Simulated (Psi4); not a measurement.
Molecular dynamics of AlNH₃ (part 1 of 2)

The run: molecular dynamics of AlNH₃, multiplicity 2, SMILES [NH2][AlH]. Method and program: BLYP/STO-3G, UKS (Psi4 1.11).

The geometry comes from this level: PBE0-D4/def2-TZVP.

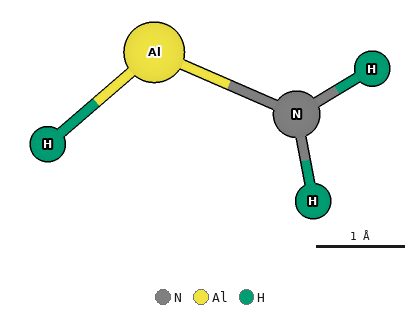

Figure 1. The starting structure (ball-and-stick view, seen on its broad side). Sticks mark near contacts. Bond lengths as drawn: Al–H 1.60 Å, Al–N 1.77 Å and H–N 1.01 Å.

### Input (alh3n_ase.py)
```python
import numpy as np
from ase.calculators.psi4 import Psi4
from ase import Atoms
from ase import units
from ase.md.velocitydistribution import MaxwellBoltzmannDistribution, Stationary
from ase.md.verlet import VelocityVerlet

atoms = Atoms(['N', 'Al', 'H', 'H', 'H'], positions=[
    [-0.116600, -0.660800, 0.175100],
    [0.836600, 0.833900, 0.120800],
    [0.148500, -1.505300, 0.655500],
    [-1.010300, -0.782800, -0.277400],
    [0.191800, 2.041400, -0.715400],
])
calc = Psi4(atoms=atoms, method='blyp', basis='STO-3G', memory='1600MB', num_threads=1, charge=0, multiplicity=2, label='alh3n', reference='uks')
atoms.calc = calc

MaxwellBoltzmannDistribution(atoms, temperature_K=100.0, rng=np.random.default_rng(169))
Stationary(atoms)
dyn = VelocityVerlet(atoms, 1.0 * units.fs)
def show():
    ep, ek = atoms.get_potential_energy(), atoms.get_kinetic_energy()
    print(f'step {dyn.nsteps:3d}  Epot {ep:14.6f}  Ekin {ek:9.6f}  Etot {ep + ek:14.6f} eV  T {atoms.get_temperature():7.1f} K')
dyn.attach(show)
dyn.run(25)
```

Hardware: 1 thread of Intel Xeon (Granite Rapids), 64 GiB of memory available, shared host.

Command:
```bash
python alh3n_ase.py
```

### Output
```
gradient() will perform analytic gradient computation.

   => Loading Basis Set <=

    Name: STO-3G
    Role: ORBITAL
    Keyword: BASIS

         ---------------------------------------------------------
                                   SCF
                              UKS Reference
                        1 Threads,   1525 MiB Core
         ---------------------------------------------------------

  ==> Geometry <==

    Molecular point group: c1
    Full point group: C1

    Geometry (in Angstrom), charge = 0, multiplicity = 2:

       Center              X                  Y                   Z               Mass
    ------------   -----------------  -----------------  -----------------  -----------------
         N           -0.566624506833    -0.924664387330     0.093686405308    14.003074004430
         AL           0.380539506833     0.536498738921    -0.021447879362    26.981538530000
         H           -0.325120221333    -1.857269145378     0.567218804356     1.007825032230
         H           -1.490819628096    -1.120291180189    -0.437150115722     1.007825032230
         H           -0.499002118948     1.462002067342    -0.857576797595     1.007825032230

  Running in c1 symmetry.

  Rotational constants: A =      4.71639  B =      0.47535  C =      0.43204 [cm^-1]
  Rotational constants: A = 141393.91549  B =  14250.63866  C =  12952.31124 [MHz]
  Nuclear repulsion =   46.456102659350698

  Charge       = 0
  Multiplicity = 2
  Electrons    = 23
  Nalpha       = 12
  Nbeta        = 11

  ==> Algorithm <==

  SCF Algorithm Type is DF.
  DIIS enabled.
  MOM disabled.
  Fractional occupation disabled.
  Guess Type is SAD.
  Energy threshold   = 1.00e-08
  Density threshold  = 1.00e-08
  Integral threshold = 1.00e-12

  ==> Primary Basis <==

  Basis Set: STO-3G
    Blend: STO-3G
    Number of shells: 11
    Number of basis functions: 17
    Number of Cartesian functions: 17
    Spherical Harmonics?: true
    Max angular momentum: 1

  ==> DFT Potential <==

   => LibXC <=

    Version 7.1.2

   => Composite Functional: BLYP <=

    BLYP GGA Exchange-Correlation Functional

    Deriv               =              1
    GGA                 =           TRUE
    Meta                =          FALSE

    Exchange Hybrid     =          FALSE
    MP2 Hybrid          =          FALSE

   => Exchange Functionals <=

    1.0000     XC_GGA_X_B88

   => Correlation Functionals <=

    1.0000     XC_GGA_C_LYP

   => LibXC Density Thresholds  <==

    XC_GGA_C_LYP:  1.00E-14
    XC_GGA_X_B88:  1.00E-15

   => Molecular Quadrature <=

    Radial Scheme          =       TREUTLER
    Pruning Scheme         =           NONE
    Nuclear Scheme         =       TREUTLER

    Blocking Scheme        =         OCTREE
    BS radius alpha        =              1
    Pruning alpha          =              1
    Radial Points          =             75
    Spherical Points       =            302
    Total Points           =         106905
    Total Blocks           =            861
    Max Points             =            256
    Max Functions          =             17
    Weights Tolerance      =       1.00E-15

   => Loading Basis Set <=

    Name: (STO-3G AUX)
    Role: JKFIT
    Keyword: DF_BASIS_SCF

  ==> Integral Setup <==

  DFHelper Memory: AOs need 0.001 GiB; user supplied 1.073 GiB.
  SCF_SUBTYPE=INCORE selected. In-core MEM_DF algorithm will be used.
  Using in-core AOs.

  ==> MemDFJK: Density-Fitted J/K Matrices <==

    J tasked:                   Yes
    K tasked:                    No
    wK tasked:                   No
    Memory [MiB]:              1098
    Algorithm:                 Core
    Schwarz Cutoff:           1E-12
    Mask sparsity (%):       0.6920
    Fitting Condition:        1E-10

   => Auxiliary Basis Set <=

  Basis Set: (STO-3G AUX)
    Blend: DEF2-UNIVERSAL-JKFIT
    Number of shells: 81
    Number of basis functions: 259
    Number of Cartesian functions: 308
    Spherical Harmonics?: true
    Max angular momentum: 4

  Cached 100.0% of DFT collocation blocks in 0.045 [GiB].

  Minimum eigenvalue in the overlap matrix is 3.0327703419E-01.
  Reciprocal condition number of the overlap matrix is 1.4732755812E-01.
    Using symmetric orthogonalization.

  ==> Pre-Iterations <==

  SCF Guess: Superposition of Atomic Densities via on-the-fly atomic UHF (no occupation information).

   -------------------------
    Irrep   Nso     Nmo
   -------------------------
     A         17      17
   -------------------------
    Total      17      17
   -------------------------

  ==> Iterations <==

                           Total Energy        Delta E     RMS |[F,P]|

   @DF-UKS iter SAD:  -294.15060129842396   -2.94151e+02   0.00000e+00
   @DF-UKS iter   1:  -295.11350192556915   -9.62901e-01   1.97891e-02 ADIIS/DIIS
   @DF-UKS iter   2:  -294.17522806268852    9.38274e-01   6.29380e-02 ADIIS/DIIS
   @DF-UKS iter   3:  -295.18495646281644   -1.00973e+00   8.31907e-03 ADIIS/DIIS
   @DF-UKS iter   4:  -295.20053035563279   -1.55739e-02   1.03095e-03 ADIIS/DIIS
   @DF-UKS iter   5:  -295.20086605427463   -3.35699e-04   2.94984e-04 ADIIS/DIIS
   @DF-UKS iter   6:  -295.20089240000323   -2.63457e-05   4.57923e-05 DIIS
   @DF-UKS iter   7:  -295.20089325609990   -8.56097e-07   6.53654e-06 DIIS
   @DF-UKS iter   8:  -295.20089327113436   -1.50345e-08   1.28791e-06 DIIS
   @DF-UKS iter   9:  -295.20089327186025   -7.25890e-10   1.58844e-07 DIIS
   @DF-UKS iter  10:  -295.20089327186980   -9.54969e-12   3.49941e-08 DIIS
   @DF-UKS iter  11:  -295.20089327187009   -2.84217e-13   8.20570e-09 DIIS
  Energy and wave function converged.

  ==> Post-Iterations <==

   Electrons on quadrature grid:
      Nalpha   =   12.0000016825 ; deviation = 1.682e-06
      Nbeta    =   11.0000012518 ; deviation = 1.252e-06
      Ntotal   =   23.0000029343 ; deviation = 2.934e-06

   @Spin Contamination Metric:   1.949811613E-03
   @S^2 Expected:                7.500000000E-01
   @S^2 Observed:                7.519498116E-01
   @S   Expected:                5.000000000E-01
   @S   Observed:                5.000000000E-01

    Orbital Energies [Eh]
    ---------------------

    Alpha Occupied:

       1A    -54.720188     2A    -13.692413     3A     -3.659685
       4A     -2.212494     5A     -2.209533     6A     -2.206653
       7A     -0.619313     8A     -0.295207     9A     -0.267207
      10A     -0.159776    11A     -0.047068    12A     -0.005463

    Alpha Virtual:

      13A      0.180050    14A      0.316342    15A      0.358511
      16A      0.464557    17A      0.516077

    Beta Occupied:

       1A    -54.715247     2A    -13.691888     3A     -3.652929
       4A     -2.206934     5A     -2.201534     6A     -2.197075
       7A     -0.618278     8A     -0.293135     9A     -0.255203
      10A     -0.142507    11A     -0.045445

    Beta Virtual:

      12A      0.061319    13A      0.205642    14A      0.324040
      15A      0.366994    16A      0.490644    17A      0.530879

    Final Occupation by Irrep:
              A
    DOCC [    11 ]
    SOCC [     1 ]
    NA   [    12 ]
    NB   [    11 ]

  @DF-UKS Final Energy:  -295.20089327187009

   => Energetics <=

    Nuclear Repulsion Energy =             46.4561026593506980
    One-Electron Energy =                -504.0577881897289672
    Two-Electron Energy =                 189.1680042406484574
    DFT Exchange-Correlation Energy =     -26.7672119821402497
    Empirical Dispersion Energy =           0.0000000000000000
    VV10 Nonlocal Energy =                  0.0000000000000000
    Total Energy =                       -295.2008932718700862

  UHF NO Occupations:
  HONO-2 :   10  A 1.9996802
  HONO-1 :   11  A 1.9993798
  HONO-0 :   12  A 1.0000000
  LUNO+0 :   13  A 0.0006202
  LUNO+1 :   14  A 0.0003198
  LUNO+2 :   15  A 0.0000247
  LUNO+3 :   16  A 0.0000101

Computation Completed

Properties will be evaluated at   0.000000,   0.000000,   0.000000 [a0]

Properties computed using the SCF density matrix

 Multipole Moments:

 ------------------------------------------------------------------------------------
     Multipole            Electronic (a.u.)      Nuclear  (a.u.)        Total (a.u.)
 ------------------------------------------------------------------------------------

 L = 1.  Multiply by 2.5417464519 to convert [e a0] to [Debye]
 Dipole X            :          3.0196045           -2.5214614            0.4981430
 Dipole Y            :          1.7054522           -1.9156633           -0.2102111
 Dipole Z            :          0.9299197           -0.6623976            0.2675222
 Magnitude           :                                                    0.6032440

 ------------------------------------------------------------------------------------

	total time  =          2 seconds =       0.03 minutes

         ------------------------------------------------------------
                                   SCF GRAD
         ------------------------------------------------------------

  ==> Geometry <==

    Molecular point group: c1
    Full point group: C1

    Geometry (in Angstrom), charge = 0, multiplicity = 2:

       Center              X                  Y                   Z               Mass
    ------------   -----------------  -----------------  -----------------  -----------------
         N           -0.566624506833    -0.924664387330     0.093686405308    14.003074004430
         AL           0.380539506833     0.536498738921    -0.021447879362    26.981538530000
         H           -0.325120221333    -1.857269145378     0.567218804356     1.007825032230
         H           -1.490819628096    -1.120291180189    -0.437150115722     1.007825032230
         H           -0.499002118948     1.462002067342    -0.857576797595     1.007825032230

  Nuclear repulsion =   46.456102659350698

  ==> Basis Set <==

  Basis Set: STO-3G
    Blend: STO-3G
    Number of shells: 11
    Number of basis functions: 17
    Number of Cartesian functions: 17
    Spherical Harmonics?: true
    Max angular momentum: 1

  ==> DFJKGrad: Density-Fitted SCF Gradients <==

    Gradient:                    1
    J tasked:                  Yes
    K tasked:                   No
    wK tasked:                  No
    Integrals threads:           1
    Memory [MiB]:             1144
    Schwarz Cutoff:          1E-12
    Fitting Condition:       1E-10

   => Auxiliary Basis Set <=

  Basis Set: (STO-3G AUX)
    Blend: DEF2-UNIVERSAL-JKFIT
    Number of shells: 81
    Number of basis functions: 259
    Number of Cartesian functions: 308
    Spherical Harmonics?: true
    Max angular momentum: 4

  ==> DFT Potential <==

   => LibXC <=

    Version 7.1.2

   => Composite Functional: BLYP <=

    BLYP GGA Exchange-Correlation Functional

    Deriv               =              1
    GGA                 =           TRUE
    Meta                =          FALSE

    Exchange Hybrid     =          FALSE
    MP2 Hybrid          =          FALSE

   => Exchange Functionals <=

    1.0000     XC_GGA_X_B88

   => Correlation Functionals <=

    1.0000     XC_GGA_C_LYP

   => LibXC Density Thresholds  <==

    XC_GGA_C_LYP:  1.00E-14
    XC_GGA_X_B88:  1.00E-15

   => Molecular Quadrature <=

    Radial Scheme          =       TREUTLER
    Pruning Scheme         =           NONE
    Nuclear Scheme         =       TREUTLER

    Blocking Scheme        =         OCTREE
    BS radius alpha        =              1
    Pruning alpha          =              1
    Radial Points          =             75
    Spherical Points       =            302
    Total Points           =         106905
    Total Blocks           =            861
    Max Points             =            256
    Max Functions          =             17
    Weights Tolerance      =       1.00E-15

  -Total Gradient:
     Atom            X                  Y                   Z
    ------   -----------------  -----------------  -----------------
       1        0.020479714067     0.034287114396     0.000728380021
       2       -0.003717035146    -0.004405865873    -0.000585326258
       3        0.000909447432    -0.014367738897     0.005544320806
       4       -0.018046355887    -0.006931848462    -0.009748371009
       5        0.000393387034    -0.008571638705     0.004049105729

	total time  =          0 seconds =       0.00 minutes
```

Time and hardware: the Psi4 run behind this (5 atoms in its input) needed 40 s (wall time) on one thread of Intel Xeon 6975P-C (Granite Rapids). The machine was shared, so the time is rough.
